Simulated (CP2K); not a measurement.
**N2 (nitrogen): HF/3-21G**

What is the energy change on altering one bond length of N2 (nitrogen) at HF/3-21G? 

The calculation is run with CP2K 2026.2.

4 further runs of the same task are left out: 2 that didn't finish, 2 set aside as unsound or not needed.

### Step 1. Starting point

The species is N2 (2 atoms), meant as a singlet with charge 0. SMILES: `N#N`. The shape is that of a PBE0-D4/def2-TZVP optimisation.

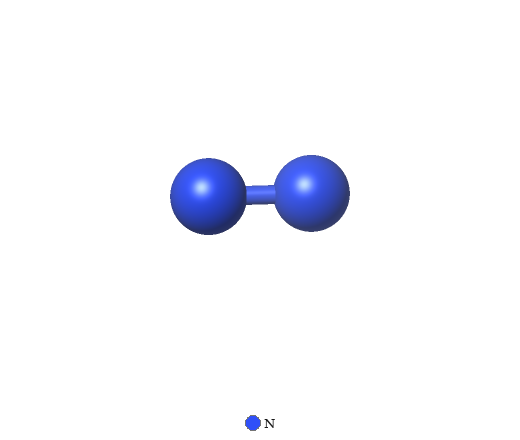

The structure, seen from a chosen angle (nitrogen blue).

### Step 2. The energy at HF/3-21G

The input, qs.inp:

```
&GLOBAL
  PROJECT_NAME qs
  RUN_TYPE ENERGY
  PRINT_LEVEL MEDIUM
&END
&FORCE_EVAL
  METHOD QUICKSTEP
  &DFT
    BASIS_SET_FILE_NAME ./3_21g.basis
    POTENTIAL_FILE_NAME POTENTIAL
    &QS
      METHOD GAPW
      EPS_DEFAULT 1.0E-10
    &END
    &MGRID
      CUTOFF 280
      REL_CUTOFF 50
      NGRIDS 4
    &END
    &POISSON
      PERIODIC NONE
      POISSON_SOLVER MULTIPOLE
    &END
    &SCF
      SCF_GUESS ATOMIC
      EPS_SCF 1.0E-07
      MAX_SCF 150
      ADDED_MOS 3
      &DIAGONALIZATION
        ALGORITHM STANDARD
      &END
      &MIXING
        METHOD DIRECT_P_MIXING
        ALPHA 0.4
      &END
    &END
    &XC
      &XC_FUNCTIONAL NONE
      &END
      &HF
        FRACTION 1
        &SCREENING
          EPS_SCHWARZ 1.0E-10
        &END
        &MEMORY
          MAX_MEMORY 1050
        &END
      &END
    &END
    &PRINT
      &MOMENTS
        PERIODIC F
        REFERENCE COM
        MAX_MOMENT 1
      &END
      &MO ON
        ENERGIES T
        OCCUPATION_NUMBERS T
        NDIGITS 6
        &EACH
          QS_SCF 0
        &END
        ADD_LAST NUMERIC
      &END
      &LOWDIN ON
      &END
      &HIRSHFELD OFF
      &END
    &END
  &END
  &SUBSYS
    &CELL
      ABC 7.9 7.3 7.5
      PERIODIC NONE
    &END
    &COORD
      N      4.415500     3.499700     3.989800
      N      3.484500     3.800300     3.510200
    &END
    &KIND N
      BASIS_SET 3-21G
      POTENTIAL ALL
      LEBEDEV_GRID 194
      RADIAL_GRID 100
    &END
  &END
&END
```

Run with:

```
$ OMP_NUM_THREADS=1 cp2k.psmp qs.inp > qs.out
```

The program printed, shortened:

```text
CP2K| version string:                                       CP2K version 2026.2
[...]
 GLOBAL| Method name                                                        CP2K
[...]
 GLOBAL| Run type                                                         ENERGY
[...]
 DFT| Spin restricted Kohn-Sham (RKS) calculation                            RKS
 DFT| Multiplicity                                                             1
[...]
 DFT| Charge                                                                   0
[...]
 QS| Method:                                                                GAPW
[...]
 QS| Density cutoff [a.u.]:                                                140.0
[...]
 QS| Relative density cutoff [a.u.]:                                        25.0
[...]
                             - Atoms:                                          2
[...]
                             - Spherical basis functions:                     18
[...]
 Number of electrons:                                                         14
[...]
     1 P_Mix/Diag. 0.40E+00    0.1     0.41023302      -108.5939929763 -1.09E+02
[...]
    13 DIIS/Diag.  0.13E-06    0.1     0.00000004      -108.2977740471 -9.95E-14
  *** SCF run converged in    13 steps ***
[...]
  Overlap energy of the core charge distribution:               0.00001139418159
  Self energy of the core charge distribution:                -95.59915348636920
  Core Hamiltonian energy:                                    -14.66827270502085
  Hartree energy:                                              21.17215413574741
  Exchange-correlation energy:                                  0.00000000000000
  Hartree-Fock Exchange energy:                               -13.05713236278267
[...]
                     Mulliken Population Analysis
 #  Atom  Element  Kind  Atomic population                           Net charge
       1     N        1          7.000000                              0.000000
       2     N        1          7.000000                             -0.000000
 # Total charge                             14.000000                  0.000000
[...]
  Dipole moment [Debye]
    X=  0.5725081E-11 Y= -0.2599539E-11 Z=  0.4452966E-11  Total=      0.0000000
 ENERGY| Total FORCE_EVAL ( QS ) energy [hartree]           -108.297774047058979
[...]
```

It took 2.3 s on 1 thread of Intel Xeon Platinum 8488C (Sapphire Rapids), shared host; peak memory 0.34 GiB.

### Step 3. The distorted shape, same level

The input, molecule.xyz:

```xyz
2

N      1.210296    -0.390779     0.623478
N     -0.465500     0.150300    -0.239800
```

The input, run.inp:

```
&GLOBAL
    PROJECT run
    RUN_TYPE ENERGY
    PRINT_LEVEL MEDIUM
&END GLOBAL

&FORCE_EVAL
    METHOD QS
    &DFT
        BASIS_SET_FILE_NAME ./3_21g.basis
        POTENTIAL_FILE_NAME POTENTIAL
        CHARGE 0
        MULTIPLICITY 1
        # Quickstep
        &QS
            METHOD GAPW
            EPS_DEFAULT 1.0E-10
        &END QS
        &MGRID
            CUTOFF 280
            REL_CUTOFF 50
            NGRIDS 4
        &END MGRID
        &POISSON
            PERIODIC NONE
            POISSON_SOLVER MULTIPOLE
        &END POISSON
        &SCF
            SCF_GUESS ATOMIC
            EPS_SCF 1.0E-07
            MAX_SCF 100
            ADDED_MOS 3
            &DIAGONALIZATION
                ALGORITHM STANDARD
            &END DIAGONALIZATION
            &MIXING
                METHOD DIRECT_P_MIXING
                ALPHA 0.4
            &END MIXING
        &END SCF
        # exchange and correlation
        &XC
            &XC_FUNCTIONAL NONE
            &END XC_FUNCTIONAL
            # exact exchange
            &HF
                FRACTION 1
                &SCREENING
                    EPS_SCHWARZ 1.0E-10
                    SCREEN_ON_INITIAL_P F
                &END SCREENING
                &INTERACTION_POTENTIAL
                    POTENTIAL_TYPE COULOMB
                &END INTERACTION_POTENTIAL
                &MEMORY
                    MAX_MEMORY 1050
                &END MEMORY
            &END HF
        &END XC
        &PRINT
            &MOMENTS
                PERIODIC F
                REFERENCE COM
                MAX_MOMENT 1
            &END MOMENTS
            &MO ON
                ENERGIES T
                OCCUPATION_NUMBERS T
                NDIGITS 6
                &EACH
                    QS_SCF 0
                &END EACH
                ADD_LAST NUMERIC
            &END MO
            &LOWDIN ON
            &END LOWDIN
            &HIRSHFELD OFF
            &END HIRSHFELD
        &END PRINT
    &END DFT
    # atoms, cell and kinds
    &SUBSYS
        # vacuum box
        &CELL
            ABC [angstrom] 8.7 7.5 7.9
            PERIODIC NONE
        &END CELL
        &TOPOLOGY
            COORD_FILE_NAME molecule.xyz
            COORD_FILE_FORMAT XYZ
            &CENTER_COORDINATES
            &END CENTER_COORDINATES
        &END TOPOLOGY
        &KIND N
            BASIS_SET 3-21G
            POTENTIAL ALL
            LEBEDEV_GRID 194
            RADIAL_GRID 100
        &END KIND
    &END SUBSYS
&END FORCE_EVAL
```

Run with:

```
$ OMP_NUM_THREADS=1 cp2k.psmp -i run.inp > run.out 2>&1
```

The program printed, shortened:

```text
CP2K| version string:                                       CP2K version 2026.2
[...]
 GLOBAL| Method name                                                        CP2K
[...]
 GLOBAL| Run type                                                         ENERGY
[...]
 DFT| Spin restricted Kohn-Sham (RKS) calculation                            RKS
 DFT| Multiplicity                                                             1
[...]
 DFT| Charge                                                                   0
[...]
 QS| Method:                                                                GAPW
[...]
 QS| Density cutoff [a.u.]:                                                140.0
[...]
 QS| Relative density cutoff [a.u.]:                                        25.0
[...]
                             - Atoms:                                          2
[...]
                             - Spherical basis functions:                     18
[...]
 Number of electrons:                                                         14
[...]
     1 P_Mix/Diag. 0.40E+00    0.1     0.34187637      -107.1443249751 -1.07E+02
[...]
    15 DIIS/Diag.  0.59E-07    0.1     0.00000003      -107.7683052777 -5.68E-14
  *** SCF run converged in    15 steps ***
[...]
  Overlap energy of the core charge distribution:               0.00000000000000
  Self energy of the core charge distribution:                -95.59915348636920
  Core Hamiltonian energy:                                    -16.16414521024403
  Hartree energy:                                              22.91404204092964
  Exchange-correlation energy:                                  0.00000000000000
  Hartree-Fock Exchange energy:                               -12.37127866664223
[...]
                     Mulliken Population Analysis
 #  Atom  Element  Kind  Atomic population                           Net charge
       1     N        1          7.000000                             -0.000000
       2     N        1          7.000000                              0.000000
 # Total charge                             14.000000                  0.000000
[...]
  Dipole moment [Debye]
    X= -0.1049571E-07 Y=  0.3390000E-08 Z= -0.5403772E-08  Total=      0.0000000
 ENERGY| Total FORCE_EVAL ( QS ) energy [hartree]           -107.768305277697863
[...]
```

Wall time 2.8 s (1 thread of Intel Xeon Platinum 8488C (Sapphire Rapids), shared host); peak memory 0.36 GiB.

### Step 4. Results

Level: HF/3-21G.

| quantity | value |
| --- | --- |
| first shape: total energy | -108.29777 Eh |
| first shape: dipole moment | 0.00 D |
| first shape: HOMO energy | -16.72 eV |
| first shape: LUMO energy | 4.94 eV |
| first shape: HOMO–LUMO gap | 21.66 eV |
| distorted shape: total energy | -107.76831 Eh |
| distorted shape: dipole moment | 0.00 D |
| distorted shape: HOMO energy | -10.51 eV |
| distorted shape: LUMO energy | -1.63 eV |
| distorted shape: HOMO–LUMO gap | 8.88 eV |
| energy change with the N1–N2 bond stretched from 1.090 to 1.961 Å | 14.408 eV |

In words: With the N1–N2 bond stretched from 1.090 to 1.961 Å the energy rises by 14.41 eV (1390 kJ/mol). The first shape isn't relaxed at this level, so the change isn't measured from a minimum. A restricted reference can't describe the breaking bond well at this length.
